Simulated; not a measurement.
# 1T-HgBrI monolayer: how its atoms lie

1T-HgBrI monolayer; a = 4.186 Å in the plane. Cell and atoms were relaxed with PBE with D3(BJ) dispersion.

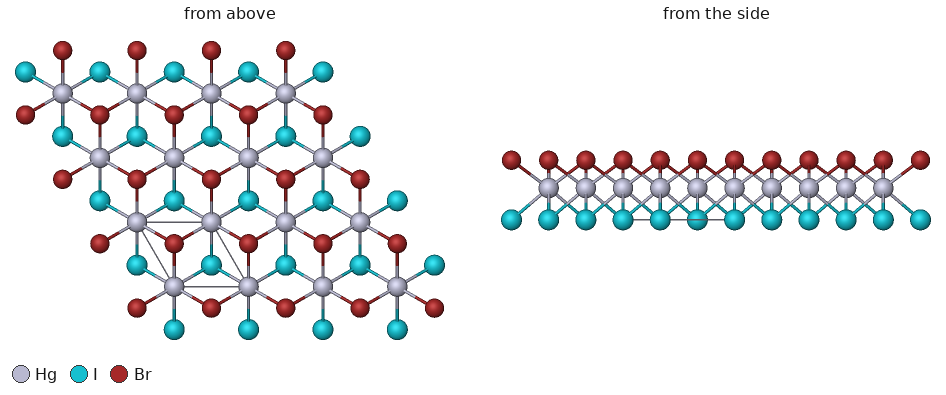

From bottom to top the planes hold I, Hg, Br, and the layer measures 3.35 Å from the lowest to the highest nuclei. Each Hg has three I and three Br neighbours, three at 2.88 Å and three at 3.01 Å, at the corners of an octahedron. Seen from above, the upper and lower neighbours of Hg show at different places, turned by about 60°, which tells the octahedron from a prism.

Cost of the run (cell relaxation, PBE-D3(BJ), HgIBr, 3 atoms, k-mesh 12×12×1, cutoff 420 eV): 57 s of wall time on 2 threads of AMD EPYC 9R45 (Zen 5), shared host.
